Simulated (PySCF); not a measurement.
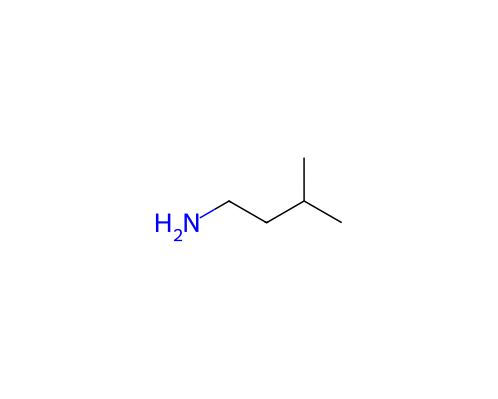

Figure made from data computed with PySCF.

A structural formula.

Question: Write the SMILES.

Answer: CC(C)CCN

Question: What is the molecular formula?

Answer: C5H13N.

Question: An optimisation with PBE0-D3(BJ)/def2-SVP gave a structure of which point group?

Answer: C1. Other conformers may differ.

Time and hardware: the PBE0-D3(BJ)/def2-SVP geometry optimisation behind this (19 atoms in its input) took 22 s (wall time) on one thread (processor not recorded).
